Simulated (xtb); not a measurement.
**AlH2S2Cl (charge −1): property calculation (part 1 of 2)**

- system: AlH2S2Cl, charge −1, multiplicity 2
- method: GFN2-xTB, GBSA solvent dmso (xtb 6.7.1)

The geometry is that of the parent species in another charge or spin state. The geometry comes from this level: PBE0-D4/def2-TZVP.

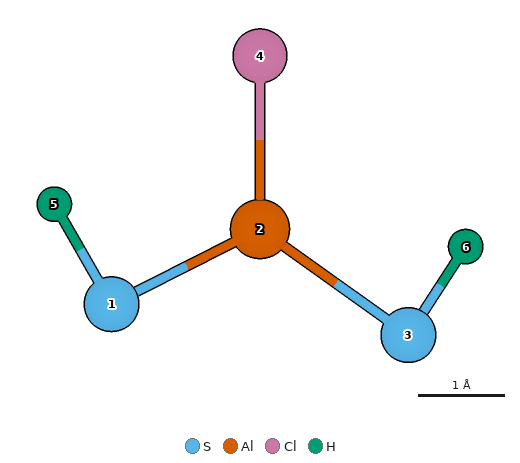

**Figure 1.** The structure as given in the input (ball-and-stick view, seen at a tilt; atoms are numbered from 1 in the order of the input). Sticks mark near contacts. Bond lengths as drawn: Al–Cl 2.09 Å, Al–S 2.17 Å and H–S 1.34 to 1.35 Å.

## The input (in.coord)
```
$coord angs
    -0.4051000     1.7443000    -1.2082000  S
     0.0066000    -0.0116000    -0.0080000  Al
     1.2125000     0.1822000     1.7813000  S
    -0.7531000    -1.8768000    -0.5715000  Cl
    -1.1351000     1.0312000    -2.0843000  H
     1.1164000    -1.1333000     2.0445000  H
$end
```

## File xtb.inp
```
$gbsa
   gbsagrid=tight
$end
```

Machine: 1 thread of Intel Xeon (Granite Rapids), 128 GiB of memory available, shared host.

Launch command:
```bash
xtb in.coord -c -1 --uhf 1 --gbsa dmso --input xtb.inp --gfn 2 --lmo > out.txt 2> xtb.err
```

## The program's output
```
* xtb version 6.7.1
   ID    Z sym.   atoms
    1   16 S      1, 3
    2   13 Al     2
    3   17 Cl     4
    4    1 H      5, 6

           -------------------------------------------------
          |                Calculation Setup                |
           -------------------------------------------------

          program call               : xtb in.coord -c -1 --uhf 1 --gbsa dmso --input xtb.inp --gfn 2 --lmo
          coordinate file            : in.coord
          omp threads                :                     1

           -------------------------------------------------
          |                 G F N 2 - x T B                 |
           -------------------------------------------------

      * Hamiltonian:
        H0-scaling (s, p, d)           1.850000    2.230000    2.230000
        zeta-weighting                 0.500000
      * Dispersion:
        s8                             2.700000
        a1                             0.520000
        a2                             5.000000
        s9                             5.000000
      * Repulsion:
        kExp                           1.500000    1.000000
        rExp                           1.000000
      * Coulomb:
        alpha                          2.000000
        third order                    shell-resolved
        anisotropic                    true
        a3                             3.000000
        a5                             4.000000
        cn-shift                       1.200000
        cn-exp                         4.000000
        max-rad                        5.000000

      * Solvation model:               GBSA
        Solvent                        dmso
        Parameter file                 internal GFN2-xTB/GBSA
        Dielectric constant                4.6680E+01
        Reference state                gsolv [1 M gas/solution]
        Free energy shift                  5.1617E-03 Eh       3.2390E+00 kcal/mol
        Temperature                        2.9815E+02 K
        Density                            1.1000E+00 kg/L
        Solvent mass                       7.8130E+01 g/mol
        Interaction kernel             Still
        Born radius scaling (c1)           1.6395E+00
        Born radii integrator          GBOBC
        Born offset                        2.2292E-03 a0       4.2127E-03 AA
        H-bond correction              true
        Ion screening                  false
        Surface tension                    1.0000E-05 Eh       1.5569E+01 dyn/cm
        Grid points                               974 per atom

          ...................................................
          :                      SETUP                      :
          :.................................................:
          :  # basis functions                  42          :
          :  # atomic orbitals                  38          :
          :  # shells                           14          :
          :  # electrons                        25          :
          :  max. iterations                   250          :
          :  Hamiltonian                  GFN2-xTB          :
          :  restarted?                      false          :
          :  GBSA solvation                   true          :
          :  PC potential                    false          :
          :  electronic temp.          300.0000000     K    :
          :  accuracy                    1.0000000          :
          :  -> integral cutoff          0.2500000E+02      :
          :  -> integral neglect         0.1000000E-07      :
          :  -> SCF convergence          0.1000000E-05 Eh   :
          :  -> wf. convergence          0.1000000E-03 e    :
          :  Broyden damping             0.4000000          :
          :  net charge                         -1          :
          :  unpaired electrons                  1          :
          ...................................................

 iter      E             dE          RMSdq      gap      omega  full diag
   1    -13.5565439 -0.135565E+02  0.125E+01    0.89       0.0  T
   2    -13.5738298 -0.172858E-01  0.844E+00    1.30       1.0  T
   3    -13.5745228 -0.693027E-03  0.261E+00    2.42       1.0  T
   4    -13.5767572 -0.223438E-02  0.101E+00    2.06       1.0  T
   5    -13.5778036 -0.104641E-02  0.568E-01    2.12       1.0  T
   6    -13.5786076 -0.803984E-03  0.465E-01    2.05       1.0  T
   7    -13.5789787 -0.371106E-03  0.145E-01    2.06       1.0  T
   8    -13.5789664  0.123036E-04  0.938E-02    2.05       1.0  T
   9    -13.5789769 -0.105750E-04  0.480E-02    2.05       1.0  T
  10    -13.5789794 -0.245605E-05  0.120E-02    2.06       3.4  T
  11    -13.5789798 -0.441328E-06  0.681E-03    2.05       6.0  T
  12    -13.5789800 -0.120068E-06  0.146E-03    2.05      28.0  T
  13    -13.5789800 -0.609363E-08  0.338E-04    2.05     120.8  T
  14    -13.5789800 -0.641922E-10  0.349E-04    2.05     116.9  T

   *** convergence criteria satisfied after 14 iterations ***

         #    Occupation            Energy/Eh            Energy/eV
      -------------------------------------------------------------
         1        2.0000           -1.0343389             -28.1458
       ...           ...                  ...                  ...
         7        2.0000           -0.4199165             -11.4265
         8        2.0000           -0.4168058             -11.3419
         9        2.0000           -0.3961670             -10.7803
        10        2.0000           -0.3685934             -10.0299
        11        2.0000           -0.3683107             -10.0222
        12        2.0000           -0.3655075              -9.9460
        13        1.0000           -0.2261304              -6.1533 (HOMO)
        14                         -0.1506286              -4.0988 (LUMO)
        15                         -0.1437799              -3.9124
        16                         -0.1387384              -3.7753
        17                         -0.0665761              -1.8116
        18                         -0.0536734              -1.4605
       ...                                ...                  ...
        38                          1.3934497              37.9177
      -------------------------------------------------------------
                  HL-Gap            0.0755017 Eh            2.0545 eV
             Fermi-level           -0.2420992 Eh           -6.5879 eV

 localization/xTB-IFF output generation
 averaging CT terms over            1  occ. levels
 averaging CT terms over            2  virt. levels
 dipole moment from electron density (au)
     X       Y       Z
  -0.3656  -0.8449  -0.2469  total (Debye):    2.423
cpu  time for init local
 initialization of trafo matrix to unity
iteration     50  convergence  0.30438962D-04
iteration    100  convergence  0.29712990D-04
iteration    150  convergence  0.29251397D-04
iteration    200  convergence  0.28256294D-04
iteration    250  convergence  0.27958235D-04
iteration    300  convergence  0.26979275D-04
iteration    350  convergence  0.26852946D-04
iteration    400  convergence  0.26189387D-04
iteration    450  convergence  0.25460706D-04
iteration    500  convergence  0.24951510D-04
iteration    550  convergence  0.24847635D-04
iteration    600  convergence  0.24298188D-04
iteration    650  convergence  0.23894358D-04
iteration    700  convergence  0.23404928D-04
iteration    750  convergence  0.22762500D-04
iteration    800  convergence  0.22494284D-04
iteration    850  convergence  0.21845727D-04
iteration    900  convergence  0.21215533D-04
iteration    950  convergence  0.20727689D-04
iteration   1000  convergence  0.20847291D-04
iteration   1050  convergence  0.19949126D-04
iteration   1100  convergence  0.19414929D-04
iteration   1150  convergence  0.19015609D-04
iteration   1200  convergence  0.19055263D-04
iteration   1250  convergence  0.18234815D-04
iteration   1300  convergence  0.18245448D-04
iteration   1350  convergence  0.17503137D-04
iteration   1400  convergence  0.17585283D-04
iteration   1450  convergence  0.16828800D-04
iteration   1500  convergence  0.16383547D-04
iteration   1550  convergence  0.16152180D-04
iteration   1600  convergence  0.16056617D-04
iteration   1650  convergence  0.15229351D-04
iteration   1700  convergence  0.14853888D-04
iteration   1750  convergence  0.14590933D-04
iteration   1800  convergence  0.14663187D-04
iteration   1850  convergence  0.14144659D-04
iteration   1900  convergence  0.13801727D-04
iteration   1950  convergence  0.13562582D-04
iteration   2000  convergence  0.13078716D-04
iteration   2050  convergence  0.12855003D-04
iteration   2100  convergence  0.12510327D-04
iteration   2150  convergence  0.12605821D-04
iteration   2200  convergence  0.11719520D-04
iteration   2250  convergence  0.11956153D-04
iteration   2300  convergence  0.11212262D-04
iteration   2350  convergence  0.10983012D-04
iteration   2400  convergence  0.10989399D-04
iteration   2450  convergence  0.10662854D-04
iteration   2500  convergence  0.10206094D-04
iteration   2550  convergence  0.99536450D-05
iteration   2600  convergence  0.97410967D-05
iteration   2650  convergence  0.95265885D-05
iteration   2700  convergence  0.93271777D-05
iteration   2750  convergence  0.90243601D-05
iteration   2800  convergence  0.90420511D-05
iteration   2850  convergence  0.86905596D-05
iteration   2900  convergence  0.84492179D-05
iteration   2950  convergence  0.85931765D-05
iteration   3000  convergence  0.80145293D-05
iteration   3050  convergence  0.77888839D-05
iteration   3100  convergence  0.79903839D-05
iteration   3150  convergence  0.77769181D-05
iteration   3200  convergence  0.74400607D-05
iteration   3250  convergence  0.71593700D-05
iteration   3300  convergence  0.70408404D-05
iteration   3350  convergence  0.71119111D-05
iteration   3400  convergence  0.67327791D-05
iteration   3450  convergence  0.63937272D-05
iteration   3500  convergence  0.62987052D-05
iteration   3550  convergence  0.61636779D-05
iteration   3600  convergence  0.60166683D-05
iteration   3650  convergence  0.59650747D-05
iteration   3700  convergence  0.58624997D-05
iteration   3750  convergence  0.56562422D-05
iteration   3800  convergence  0.56010130D-05
iteration   3850  convergence  0.53453091D-05
iteration   3900  convergence  0.51487702D-05
iteration   3950  convergence  0.53723598D-05
iteration   4000  convergence  0.49897067D-05
iteration   4050  convergence  0.50075902D-05
iteration   4100  convergence  0.52379068D-05
iteration   4150  convergence  0.49535665D-05
iteration   4200  convergence  0.45844325D-05
iteration   4250  convergence  0.44592931D-05
iteration   4300  convergence  0.45168999D-05
iteration   4350  convergence  0.43198204D-05
iteration   4400  convergence  0.40199476D-05
iteration   4450  convergence  0.44205056D-05
iteration   4500  convergence  0.39797982D-05
iteration   4550  convergence  0.37078788D-05
iteration   4600  convergence  0.36935342D-05
iteration   4650  convergence  0.37214245D-05
iteration   4700  convergence  0.35626154D-05
iteration   4750  convergence  0.34512555D-05
iteration   4800  convergence  0.34624705D-05
iteration   4850  convergence  0.35761011D-05
iteration   4900  convergence  0.32672929D-05
iteration   4950  convergence  0.30691784D-05
iteration   5000  convergence  0.32267324D-05
iteration   5050  convergence  0.31976422D-05
iteration   5100  convergence  0.28404179D-05
iteration   5150  convergence  0.32051079D-05
iteration   5200  convergence  0.28532586D-05
iteration   5250  convergence  0.28620931D-05
iteration   5300  convergence  0.26931132D-05
iteration   5350  convergence  0.27868766D-05
iteration   5400  convergence  0.25271936D-05
iteration   5450  convergence  0.25301556D-05
iteration   5500  convergence  0.24631804D-05
iteration   5550  convergence  0.26455678D-05
iteration   5600  convergence  0.29183239D-05
iteration   5650  convergence  0.21421898D-05
iteration   5700  convergence  0.21791409D-05
```

Timing: the xtb run behind this (6 atoms in its input) took 0.04 s (wall time) on one thread of Intel Xeon 6975P-C (Granite Rapids). The machine was shared with other jobs.
